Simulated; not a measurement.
## 3-layer 1T-ZrS2 (AA) in a perpendicular field

Aim: how the 3-layer 1T-ZrS2 (AA) screens a field along its normal, and what the field does to its bands. A positive field points along +c.

Calculated with an electronic-structure code; plane-wave DFT, PBE-D3(BJ), built-in PAW.

## (1) Starting point

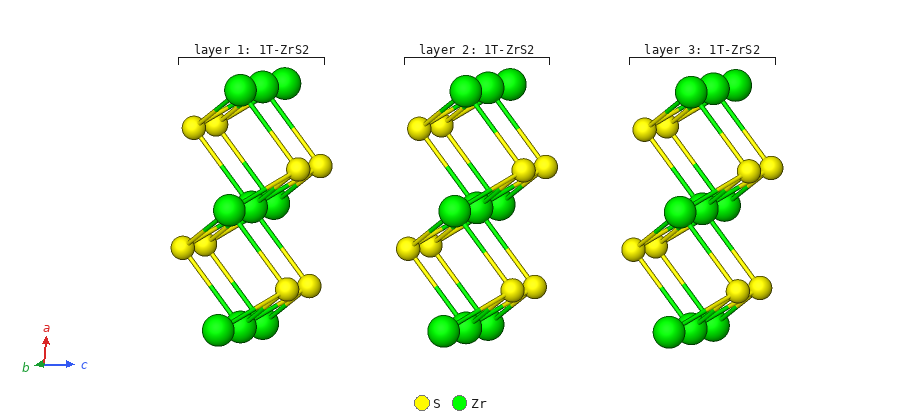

The starting structure, seen from the side, with the c axis across the page (sulfur yellow, zirconium green). 2×2×1 cells are drawn. Some periodic images of atoms are drawn too.

The cell holds 9 atoms: 6 S and 3 Zr. Its edges and angles: a = 3.680 Å, b = 3.680 Å, c = 61.952 Å, α = 90.0°, β = 90.0°, γ = 120.0°. Regions: layer 1: 1T-ZrS2, 3 atoms (2 S and 1 Zr); layer 2: 1T-ZrS2, 3 atoms (2 S and 1 Zr); layer 3: 1T-ZrS2, 3 atoms (2 S and 1 Zr). Vacuum lies along c.

## (2) Relaxation

The starting cell is a guess, so the in-plane lattice and the atoms are relaxed first, with the slab cut off from its images along the normal.

File input.yaml:

```yaml
crystal:
  lattice:
    - [3.68, 0.0, 0.0]
    - [-1.84, 3.1869734859, 0.0]
    - [0.0, 0.0, 61.9524123884]
  atoms:
    - { symbol: S, position: [0.6666666667, 0.3333333333, 0.3752880494] }
    - { symbol: Zr, position: [0.0, 0.0, 0.4007172781] }
    - { symbol: S, position: [0.3333333333, 0.6666666667, 0.4261465068] }
    - { symbol: S, position: [0.6666666667, 0.3333333333, 0.4745707713] }
    - { symbol: Zr, position: [0.0, 0.0, 0.5] }
    - { symbol: S, position: [0.3333333333, 0.6666666667, 0.5254292287] }
    - { symbol: S, position: [0.6666666667, 0.3333333333, 0.5738534932] }
    - { symbol: Zr, position: [0.0, 0.0, 0.5992827219] }
    - { symbol: S, position: [0.3333333333, 0.6666666667, 0.6247119506] }
  periodic: [true, true, false]
kpoints:
  mp_grid: { grid: [12, 12, 1] }
hamiltonian:
  xc: pbe
  dispersion: d3bj
scf:
  occupations: { method: fermi_dirac, width: 0.05 }
  convergence: { dr2_threshold: 1.0e-09 }
relax:
  f_tol: 0.004
  max_steps: 90
  cell: {}
output:
  write_potential: true
  write_density: true
  volumetric_format: npy
```

Command:

```console
$ dft run input.yaml --threads 4 --pin off --max-ram 8192MiB --backend cpu --events-out ev --progress --plain --runs-dir out
```

Numbers of over 12 decimals in the logs are rounded to 6 here.

The log of the run:

```text
Warning: relax.cell: scf.convergence.dr2_threshold = 1e-9 eV is looser than the 1.38926344052e-10 eV advised for a relaxation that steers and ends on the stress (1e-10 eV for each atom of the cell: 9, times the square of relax.cell.stress_2d_tol = 0.05 N/m over 25.5 Å (the atoms' height at the walk's start and 5 Å past either face), 1.964e-2 GPa, over a crystal's default 0.05). What an SCF threshold leaves in a stress goes as its square root, and in the free energy as the threshold itself, and one threshold admits the most on a small cell: [figures from the program's tests cut] Set scf.convergence.dr2_threshold to 1.38926344052e-10 eV or tighter. [rest of the remark cut]
Engine: dft, x86_64-unknown-linux-gnu
Pseudopotentials: kind: paw
Pseudopotential: S, paw, valence charge 6, recommended cutoff 420 eV (normal), S.paw
Pseudopotential: Zr, paw, valence charge 12, recommended cutoff 420 eV (normal), Zr.paw
Functional definition: PBE
  parameter kappa = 0.804
  parameter beta = 0.066725
  exchange = pbe_x(kappa = kappa, mu = beta*pi^2/3)
  correlation = pbe_c(beta = beta)
Crystal: 9 atoms, lattice volume = 726.582 Å³
Basis set: ecut = 420 eV, 14175 PW (Γ), exchange–correlation on 50×50×864 points (8 copies of the dense FFT grid, shifted against one another)
Bands: 45, of which v1, the nominal top of the filled ones, is band 36 counted from 1 (35 counted from 0)
Symmetry: 12 space group operations
Space group: P-3m1 (ITA 164), of the structure as read, at distance tolerance 9.0e-5 Å
k-points: 19 of 144
Non-local potential: S, projectors of the file, l = 0: 2, l = 1: 2, l = 2: 2
Non-local potential: Zr, projectors of the file, l = 0: 3, l = 1: 2, l = 2: 2, l = 3: 2
PAW form: soft (Blöchl's): semilocal exchange-correlation on the pseudo side does not see the compensation charge
PAW one-centre angular grid: S, 110 points (default); XC on 64 Gauss nodes
PAW one-centre angular grid: Zr, 590 points (default); XC on 64 Gauss nodes
Initial density: superposition of atomic densities (neutral atoms: chi_scale 0, normalization atom), corrected by the library's trained network
Initial wavefunctions: pseudopotential atomic-orbital guess
Functional: x = pbe(κ = 0.804, μ = 0.219515), c = pbe(β = 0.066725)
SCF iter   1: F=—  HF=-17980.076924 eV  |F-HF|=—  |Δ(HF+E_count)|=         —  Δρ=7.03e-4  dr2=1.73e-2  ethr=1.77e-3  ⟨swp⟩=10.1  Hψ=4968  notcnv=0  defer=3
preconditioner: auto → Resta (q_TF=auto, 1.856 Å⁻¹)  ε∞=2.9  [insulator: Δε(μ)=0.711 eV  Ē_g=6.886 eV  σ=0.050 eV  W_gap=1.00  n_scr=36 (ndim 8)  ℏωp=9.5 eV  f_vac=0.693  D(μ)=0.00/eV (n_scr^D=0)  ε∞_Penn≈2.9  vacuum switching on, ρ_ref=3.4e-3 e/Å³]
SCF iter   2: F=—  HF=-17980.076280 eV  |F-HF|=—  |Δ(HF+E_count)|=   6.44e-4  Δρ=5.57e-4  dr2=1.25e-2  ethr=2.40e-5  ⟨swp⟩=3.3  Hψ=2118  notcnv=0  defer=37
SCF iter   3: F=—  HF=-17980.075282 eV  |F-HF|=—  |Δ(HF+E_count)|=   9.98e-4  Δρ=2.49e-4  dr2=7.51e-4  ethr=1.74e-5  ⟨swp⟩=2.0  Hψ=1055  notcnv=0  defer=37
SCF iter   4: F=—  HF=-17980.076202 eV  |F-HF|=—  |Δ(HF+E_count)|=   9.20e-4  Δρ=1.02e-4  dr2=1.85e-4  ethr=1.04e-6  ⟨swp⟩=3.1  Hψ=1647  notcnv=0  defer=37
SCF iter   5: F=—  HF=-17980.076330 eV  |F-HF|=—  |Δ(HF+E_count)|=   1.27e-4  Δρ=4.11e-5  dr2=2.51e-5  ethr=2.57e-7  ⟨swp⟩=2.4  Hψ=1447  notcnv=0  defer=37
SCF iter   6: F=—  HF=-17980.076568 eV  |F-HF|=—  |Δ(HF+E_count)|=   2.38e-4  Δρ=1.47e-5  dr2=4.70e-6  ethr=3.49e-8  ⟨swp⟩=2.7  Hψ=1632  notcnv=0  defer=37
SCF iter   7: F=—  HF=-17980.076846 eV  |F-HF|=—  |Δ(HF+E_count)|=   2.78e-4  Δρ=5.72e-6  dr2=3.31e-7  ethr=6.53e-9  ⟨swp⟩=3.2  Hψ=1598  notcnv=0  defer=38
SCF iter   8: F=—  HF=-17980.076847 eV  |F-HF|=—  |Δ(HF+E_count)|=   1.02e-6  Δρ=3.91e-6  dr2=3.54e-7  ethr=4.60e-10  ⟨swp⟩=3.4  Hψ=1869  notcnv=0  defer=38
SCF iter   9: F=—  HF=-17980.076847 eV  |F-HF|=—  |Δ(HF+E_count)|=   4.98e-8  Δρ=6.52e-7  dr2=5.87e-9  ethr=4.60e-10  ⟨swp⟩=2.1  Hψ=1142  notcnv=0  defer=38
SCF iter  10: F=-17980.076847 eV  HF=-17980.076847 eV  |F-HF|=1.38e-9  |Δ(HF+E_count)|=   1.02e-8  Δρ=2.65e-7  dr2=5.72e-10  ethr=1.39e-12  ⟨swp⟩=12.1  Hψ=7337  notcnv=0
SCF 1 converged in 10 iterations: F = -17980.076847 eV  dr2 = 5.72e-10
  greatest PAW one-centre occupation: 0.995 electrons in one spin orbital (limit 2), on the Zr atom at site 4 (counted from 0), in its partial waves of l = 0
relax step   1: F+E_penalty+E_count = -17980.07684663 eV  Δ(F+E_penalty+E_count) = +0.000e0 eV  max|allowed force component| = 1.362e0 eV/Å  Δτ_max = 0.0000 Å  P = -11.510 N/m  Ω = 726.582 Å³  fix = [c, alpha, beta]  reactions: c -0.000 N/m  (10 SCF iters, accepted)
Crystal: 9 atoms, lattice volume = 712.403 Å³
Basis set: ecut = 420 eV, 13719 PW (Γ), exchange–correlation on 50×50×864 points (8 copies of the dense FFT grid, shifted against one another)
Initial density: handed on by an earlier stage of this run
Initial wavefunctions: those handed on with the density
iter 1 solved again at ethr=1.28e-3 eV; its pass at ethr=3.10e-3 eV (dr2=9.21e-1 eV) is discarded
SCF iter   1: F=—  HF=-17980.671438 eV  |F-HF|=—  |Δ(HF+E_count)|=         —  Δρ=6.02e-3  dr2=1.04e0  ethr=1.28e-3  ⟨swp⟩=2.0  Hψ=5640  notcnv=0
preconditioner: auto → Resta (q_TF=auto, 1.862 Å⁻¹)  ε∞=2.8  [insulator: Δε(μ)=1.114 eV  Ē_g=7.204 eV  σ=0.050 eV  W_gap=1.00  n_scr=36 (ndim 8)  ℏωp=9.6 eV  f_vac=0.699  D(μ)=0.00/eV (n_scr^D=0)  ε∞_Penn≈2.8  vacuum switching on, ρ_ref=3.8e-3 e/Å³]
SCF iter   2: F=—  HF=-17980.465899 eV  |F-HF|=—  |Δ(HF+E_count)|=   2.06e-1  Δρ=2.77e-3  dr2=9.47e-2  ethr=1.28e-3  ⟨swp⟩=3.1  Hψ=1614  notcnv=0
SCF iter   3: F=—  HF=-17980.443944 eV  |F-HF|=—  |Δ(HF+E_count)|=   2.20e-2  Δρ=1.04e-3  dr2=1.04e-2  ethr=1.31e-4  ⟨swp⟩=2.9  Hψ=1827  notcnv=0
SCF iter   4: F=—  HF=-17980.442334 eV  |F-HF|=—  |Δ(HF+E_count)|=   1.61e-3  Δρ=3.78e-4  dr2=2.47e-3  ethr=1.45e-5  ⟨swp⟩=3.2  Hψ=1862  notcnv=0  defer=1
SCF iter   5: F=—  HF=-17980.442251 eV  |F-HF|=—  |Δ(HF+E_count)|=   8.21e-5  Δρ=1.96e-4  dr2=1.17e-3  ethr=3.43e-6  ⟨swp⟩=2.8  Hψ=1438  notcnv=0  defer=1
SCF iter   6: F=—  HF=-17980.442175 eV  |F-HF|=—  |Δ(HF+E_count)|=   7.63e-5  Δρ=6.97e-5  dr2=1.12e-4  ethr=1.63e-6  ⟨swp⟩=2.3  Hψ=1130  notcnv=0  defer=1
SCF iter   7: F=—  HF=-17980.442184 eV  |F-HF|=—  |Δ(HF+E_count)|=   8.62e-6  Δρ=1.49e-5  dr2=1.94e-6  ethr=1.56e-7  ⟨swp⟩=3.1  Hψ=1514  notcnv=0  defer=1
SCF iter   8: F=—  HF=-17980.442445 eV  |F-HF|=—  |Δ(HF+E_count)|=   2.61e-4  Δρ=4.19e-6  dr2=3.12e-7  ethr=2.70e-9  ⟨swp⟩=3.2  Hψ=1945  notcnv=0  defer=1
SCF iter   9: F=—  HF=-17980.442445 eV  |F-HF|=—  |Δ(HF+E_count)|=   3.09e-8  Δρ=1.94e-6  dr2=9.04e-8  ethr=4.34e-10  ⟨swp⟩=2.8  Hψ=1635  notcnv=0  defer=1
[...]
SCF iter   6: F=—  HF=-17980.656230 eV  |F-HF|=—  |Δ(HF+E_count)|=   8.09e-5  Δρ=5.63e-5  dr2=1.68e-5  ethr=3.02e-7  ⟨swp⟩=3.0  Hψ=1797  notcnv=0
SCF iter   7: F=—  HF=-17980.656297 eV  |F-HF|=—  |Δ(HF+E_count)|=   6.66e-5  Δρ=1.43e-5  dr2=3.52e-6  ethr=2.33e-8  ⟨swp⟩=3.2  Hψ=1714  notcnv=0
SCF iter   8: F=—  HF=-17980.656573 eV  |F-HF|=—  |Δ(HF+E_count)|=   2.76e-4  Δρ=5.56e-6  dr2=5.96e-7  ethr=4.89e-9  ⟨swp⟩=2.9  Hψ=1548  notcnv=0
SCF iter   9: F=—  HF=-17980.656573 eV  |F-HF|=—  |Δ(HF+E_count)|=   5.29e-8  Δρ=1.85e-6  dr2=2.25e-8  ethr=8.27e-10  ⟨swp⟩=3.0  Hψ=1546  notcnv=0
SCF iter  10: F=—  HF=-17980.656573 eV  |F-HF|=—  |Δ(HF+E_count)|=   1.82e-8  Δρ=4.42e-7  dr2=2.25e-9  ethr=3.12e-11  ⟨swp⟩=3.0  Hψ=1838  notcnv=0
SCF iter  11: F=-17980.656573 eV  HF=-17980.656573 eV  |F-HF|=7.57e-10  |Δ(HF+E_count)|=   1.56e-9  Δρ=1.28e-7  dr2=2.75e-10  ethr=1.39e-12  ⟨swp⟩=11.6  Hψ=6871  notcnv=0
SCF 3 converged in 11 iterations: F = -17980.656573 eV  dr2 = 2.75e-10
relax step   3: F+E_penalty+E_count = -17980.65657283 eV  Δ(F+E_penalty+E_count) = -2.141e-1 eV  max|allowed force component| = 8.079e-2 eV/Å  Δτ_max = 0.1935 Å  P = -1.170 N/m  Ω = 713.399 Å³  energy of the carried Pulay correction = +3.175e-4 eV  fix = [c, alpha, beta]  reactions: c -0.000 N/m  (11 SCF iters, accepted)
[...]
relax step   4: F+E_penalty+E_count = -17980.68910415 eV  Δ(F+E_penalty+E_count) = -3.253e-2 eV  max|allowed force component| = 5.941e-2 eV/Å  Δτ_max = 0.1946 Å  P = -0.158 N/m  Ω = 709.211 Å³  energy of the carried Pulay correction = +4.196e-4 eV  fix = [c, alpha, beta]  reactions: c -0.000 N/m  (11 SCF iters, accepted)
[...]
relax step   5: F+E_penalty+E_count = -17980.69259782 eV  Δ(F+E_penalty+E_count) = -3.494e-3 eV  max|allowed force component| = 2.803e-2 eV/Å  Δτ_max = 0.1584 Å  P = +0.080 N/m  Ω = 710.114 Å³  energy of the carried Pulay correction = +3.975e-4 eV  fix = [c, alpha, beta]  reactions: c +0.000 N/m  (12 SCF iters, accepted)
[...]
relax step   6: F+E_penalty+E_count = -17980.69425566 eV  Δ(F+E_penalty+E_count) = -1.658e-3 eV  max|allowed force component| = 7.938e-3 eV/Å  Δτ_max = 0.0342 Å  P = +0.011 N/m  Ω = 710.607 Å³  energy of the carried Pulay correction = +3.855e-4 eV  fix = [c, alpha, beta]  reactions: c +0.000 N/m  (10 SCF iters, accepted)
[...]
relax step   7: F+E_penalty+E_count = -17980.69450472 eV  Δ(F+E_penalty+E_count) = -2.491e-4 eV  max|allowed force component| = 1.417e-3 eV/Å  Δτ_max = 0.0193 Å  P = -0.006 N/m  Ω = 710.604 Å³  energy of the carried Pulay correction = +3.856e-4 eV  fix = [c, alpha, beta]  reactions: c -0.000 N/m  (10 SCF iters, accepted)
Initial wavefunctions: pseudopotential atomic-orbital guess (no wavefunctions were taken with the density)
iter 1 solved again at ethr=5.06e-8 eV; its pass at ethr=3.10e-3 eV (dr2=3.64e-5 eV) is discarded
SCF iter   1: F=—  HF=-17980.693663 eV  |F-HF|=—  |Δ(HF+E_count)|=         —  Δρ=1.06e-5  dr2=9.57e-8  ethr=5.06e-8  ⟨swp⟩=7.0  Hψ=9823  notcnv=0
preconditioner: auto → Resta (q_TF=auto, 1.863 Å⁻¹)  ε∞=2.8  [insulator: Δε(μ)=0.973 eV  Ē_g=7.265 eV  σ=0.050 eV  W_gap=1.00  n_scr=36 (ndim 8)  ℏωp=9.7 eV  f_vac=0.709  D(μ)=0.00/eV (n_scr^D=0)  ε∞_Penn≈2.8  vacuum switching on, ρ_ref=3.8e-3 e/Å³]
SCF iter   2: F=—  HF=-17980.694066 eV  |F-HF|=—  |Δ(HF+E_count)|=   4.04e-4  Δρ=5.42e-6  dr2=2.58e-8  ethr=1.33e-10  ⟨swp⟩=3.8  Hψ=2367  notcnv=0
SCF iter   3: F=—  HF=-17980.694067 eV  |F-HF|=—  |Δ(HF+E_count)|=   7.73e-8  Δρ=1.25e-6  dr2=2.13e-8  ethr=3.58e-11  ⟨swp⟩=2.6  Hψ=1718  notcnv=0
SCF iter   4: F=-17980.694067 eV  HF=-17980.694067 eV  |F-HF|=6.55e-11  |Δ(HF+E_count)|=   2.59e-9  Δρ=2.60e-7  dr2=1.90e-10  ethr=1.39e-12  ⟨swp⟩=15.2  Hψ=8317  notcnv=0
SCF 8 converged in 4 iterations: F = -17980.694067 eV  dr2 = 1.90e-10
relax step   8: F+E_penalty+E_count = -17980.69406653 eV  Δ(F+E_penalty+E_count) = +4.382e-4 eV  max|allowed force component| = 1.310e-3 eV/Å  Δτ_max = 0.0000 Å  P = -0.004 N/m  Ω = 710.604 Å³  fix = [c, alpha, beta]  reactions: c -0.000 N/m  stress off target by 4.32e-3 N/m on what of the cell is left free  SCF on the basis re-selected at this cell (its energy is not comparable with the rows above)  (4 SCF iters)
basis re-selected at this cell: Δ(F+E_penalty+E_count) = +4.382e-4 eV, ΔP = +0.002 N/m vs the last step (what re-selecting the basis moved, of the pressure what is left beyond the Pulay correction that the steps carried, after the strain that the cell walked since its last selection, with what the two solves' SCF thresholds leave and, on support functions, any second-order correction that the steps lacked; it is no m [...]
SCF converged after 4 iterations
Free energy (F): -17980.694067 eV
Harris-Foulkes:  -17980.694067 eV  (|F-HF|=6.55e-11)
Internal energy: -17980.694059 eV  (E = F + TS)
E sigma→0 (E₀):  -17980.694063 eV
Entropy (-TS):   -0.000008 eV (-0.001 meV/atom)
Fermi energy:    -5.874833 eV
--- Per-component energies (eV) ---
  E_band       = -1457.513102
  E_kinetic    = 1641.959924
  E_local      = -409655.114628  (includes V_loc(G=0)·N_el)
  E_nonlocal   = 403.983218
  E_hartree    = 203760.608791
  E_xc         = -1071.307792
  E_vxc        = -1101.843590  (∫ρ·V_xc dr)
  E_paw        = -12461.595296  (= ΣΔE_a)
  E_vpaw       = -267.715394  (= ΣTr[D̂ρ^β])
  E_aug_tail   = 0.000080  (compensation charges beyond the density's cutoff)
  E_ewald      = 199403.664149
  E_disp       = -2.892505  (pairwise vdW)
  E_smearing   = -0.000008  (= −TS)
  E_closure    = -0.000000  (closes the sum)
  Σ components = -17980.694067   (vs F -17980.694067, Δ=0.00e0)
--- Forces (eV/Å), atoms counted from 1 ---
  atom   1  S     -0.00000000     0.00000000     0.00003556
  atom   2  Zr     0.00000000    -0.00000000     0.00022322
  atom   3  S     -0.00000000    -0.00000000    -0.00130984
  atom   4  S      0.00000000     0.00000000     0.00123418
  atom   5  Zr     0.00000000     0.00000000     0.00000000
  atom   6  S     -0.00000000    -0.00000000    -0.00123418
  atom   7  S      0.00000000     0.00000000     0.00130984
  atom   8  Zr    -0.00000000     0.00000000    -0.00022322
  atom   9  S      0.00000000    -0.00000000    -0.00003556
  max |Σ_I F_I| component: 2.44e-19 eV/Å
--- 2D stress c σ (N/m, compression-positive) ---
       -0.004322      -0.000000      -0.000000
       -0.000000      -0.004322      -0.000000
       -0.000000      -0.000000      -0.000000
  P = ½ c Tr σ = -0.0043 N/m
--- Band table (eV; the first three rows and the last of 19) ---
  k-point 0: bands = [... 32 lower, -6.4272, -6.4272, -6.3731, -6.3731, -4.7484, -4.7484, -4.7219, -4.7219, ... 5 higher]
  k-point 1: bands = [... 32 lower, -6.7343, -6.6321, -6.5671, -6.4080, -4.6895, -4.6555, -4.6369, -4.5003, ... 5 higher]
  k-point 2: bands = [... 32 lower, -7.0000, -6.9239, -6.8119, -6.4491, -4.7542, -4.7290, -4.7161, -3.9998, ... 5 higher]
  k-point 18: bands = [... 32 lower, -8.1471, -8.1471, -8.0080, -7.7784, -4.0048, -3.9481, -3.9117, -3.3929, ... 5 higher]
  the weakly bound empty levels are not read free of the cell's end (no_gap_told)
--- Relaxed structure (7 steps of the walk, 7 accepted, 1 SCFs on fresh bases) ---
  F+E_penalty+E_count = -17980.69406653 eV   max|allowed force component| = 1.310e-3 eV/Å   (the final SCF, on the basis selected at the relaxed cell)
  cell:  # Å, volume = 710.6038 Å³
    - [3.639313, 0, 0]
    - [-1.819656, 3.151737, 0]
    - [0, 0, 61.9524123884]
  atoms:
    - { symbol: S, position: [0.666667, 0.333333, 0.383915] }
    - { symbol: Zr, position: [1.271771125125858e-17, 0, 0.407522] }
    - { symbol: S, position: [0.333333, 0.666667, 0.431079] }
    - { symbol: S, position: [0.666667, 0.333333, 0.476455] }
    - { symbol: Zr, position: [0, 0, 0.5] }
    - { symbol: S, position: [0.333333, 0.666667, 0.523545] }
    - { symbol: S, position: [0.666667, 0.333333, 0.568921] }
    - { symbol: Zr, position: [-1.2717711251258582e-17, 0, 0.592478] }
    - { symbol: S, position: [0.333333, 0.666667, 0.616085] }
```

It took 76 s on 4 threads of Intel Xeon Platinum 8488C (Sapphire Rapids), shared host; peak memory 1.6 GiB; 4.8 min of CPU time.

Relaxation path:

| step | energy less that of the first step (eV) | largest force component (eV/Å) | volume (Å³) |
| --- | --- | --- | --- |
| 1 | 0.0000 | 1.3620 | 726.58 |
| 2 | -0.3656 | 0.9166 | 712.40 |
| 3 | -0.5797 | 0.0808 | 713.40 |
| 4 | -0.6123 | 0.0594 | 709.21 |
| 5 | -0.6158 | 0.0280 | 710.11 |
| 6 | -0.6174 | 0.0079 | 710.61 |
| 7 | -0.6177 | 0.0014 | 710.60 |
| 8* | -0.6172 | 0.0013 | 710.60 |

Relaxation steps marked * repeat the geometry before them on a plane-wave basis chosen anew for their cell, so energy and pressure can jump there.

Forces are held to the 12 operations that the run works with; a distortion that breaks them can't arise in this run.

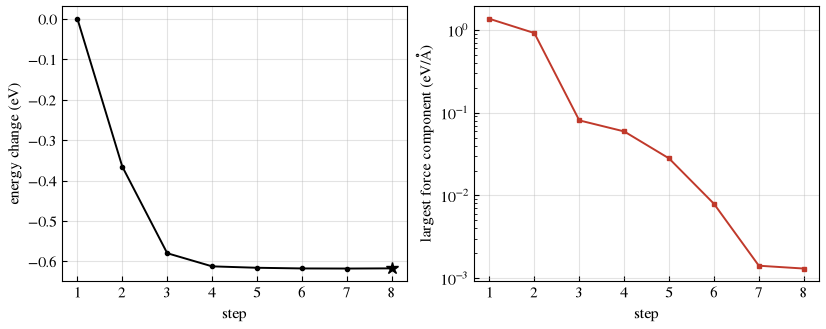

Energy and largest force along the relaxation. Stars mark steps on a basis chosen anew.

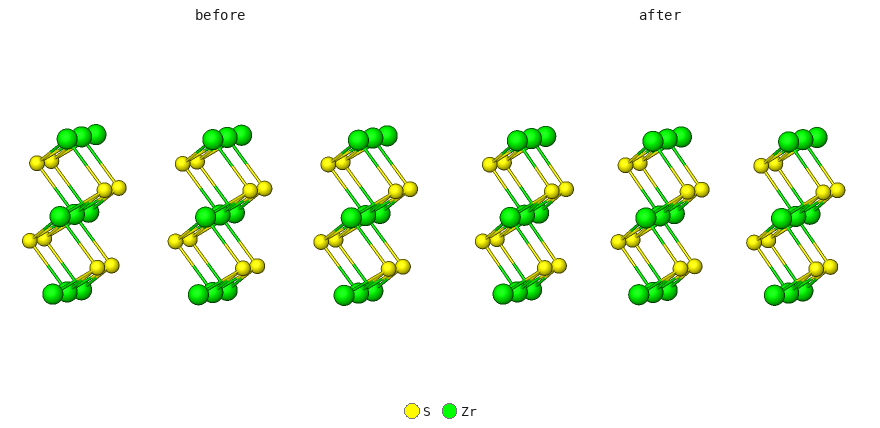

Before and after, at one scale.

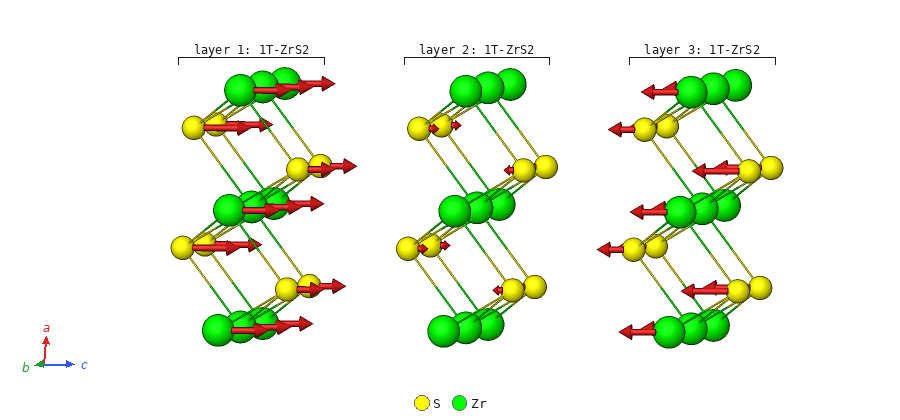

Displacements in the relaxation, exaggerated, measured against the changing cell; the longest in the cell stands for 0.53 Å. 2×2×1 cells are drawn. Some periodic images of atoms are drawn too.

| cell as run | before | after | change |
| --- | --- | --- | --- |
| a (Å) | 3.680 | 3.639 | -1.1 % |
| b (Å) | 3.680 | 3.639 | -1.1 % |

The atoms that moved most (Å, along periodic axes as changes of fractional coordinates times the final cell, across vacuum about the mean position):

| atom | dx | dy | dz | length |
| --- | --- | --- | --- | --- |
| S9 | 0.000 | 0.000 | -0.534 | 0.534 |
| S1 | 0.000 | 0.000 | 0.534 | 0.534 |
| Zr2 | 0.000 | 0.000 | 0.422 | 0.422 |
| Zr8 | 0.000 | 0.000 | -0.422 | 0.422 |
| S7 | 0.000 | 0.000 | -0.306 | 0.306 |
| S3 | 0.000 | 0.000 | 0.306 | 0.306 |
| S4 | 0.000 | 0.000 | 0.117 | 0.117 |
| S6 | 0.000 | 0.000 | -0.117 | 0.117 |

Final coordinates:

```cif
data_structure
_symmetry_space_group_name_H-M 'P 1'
_symmetry_Int_Tables_number 1
_cell_length_a 3.6393
_cell_length_b 3.6393
_cell_length_c 61.9524
_cell_angle_alpha 90.000
_cell_angle_beta 90.000
_cell_angle_gamma 120.000
_cell_volume 710.60
loop_
_atom_site_label
_atom_site_type_symbol
_atom_site_fract_x
_atom_site_fract_y
_atom_site_fract_z
_atom_site_occupancy
S1 S 0.66667 0.33333 0.38392 1
Zr2 Zr 0.00000 0.00000 0.40752 1
S3 S 0.33333 0.66667 0.43108 1
S4 S 0.66667 0.33333 0.47645 1
Zr5 Zr 0.00000 0.00000 0.50000 1
S6 S 0.33333 0.66667 0.52355 1
S7 S 0.66667 0.33333 0.56892 1
Zr8 Zr 0.00000 0.00000 0.59248 1
S9 S 0.33333 0.66667 0.61608 1
```

The lattice constant a goes from 3.680 to 3.639 Å.

(Part 1 of 3 ends here.)

[Logs are printed without paths, hosts, clocks, repeated set-up lines and the standing remarks that a program may print on its own settings, such as how far it seeks lower states.]

[Hosts, paths, dates, database ids (printed as entryN), source tags and the programs' standing remarks are cut or masked in the printed files.]

[Maps of the electrostatic potential energy from the program leave out the sawtooth potential of an applied field or a dipole correction, so their vacuum need not be flat; planar profiles and work functions include it.]
